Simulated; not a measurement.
# Relaxation around Au on the Si site in Si

Au on the Si site in Si, a crystal with space group Fd3̄m: charge state −1, in a supercell of 64 atoms whose total spin moment was set to 2 μB. The atoms were relaxed with PBE.

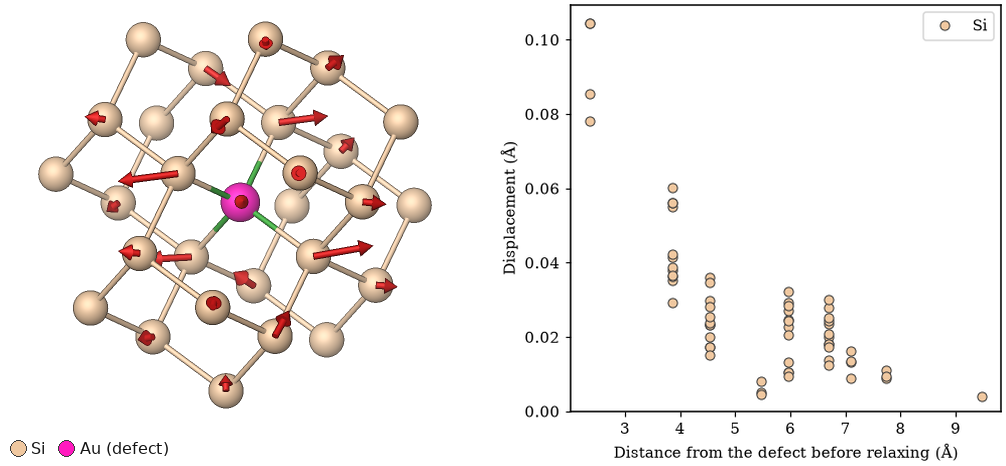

Left: the surroundings of the defect before relaxing, with arrows 14 times as long as the displacements. Right: how far each other atom moves.

The nearest neighbours of the Au atom are four Si. Their distance from it grows from 2.37 to 2.42 Å on average. Most of their motion is sideways. The largest displacement of another atom is 0.10 Å; beyond 5.5 Å, half the shortest distance between a defect and its periodic image, no atom moves by more than 0.04 Å.

Cost of the run (relaxation of atoms, PBE, spin-polarised, Si63Au, 64 atoms, charge -1, k-mesh 1×1×1, cutoff 420 eV): 3.3 min of wall time on 4 threads of Arm Neoverse V2, shared host.
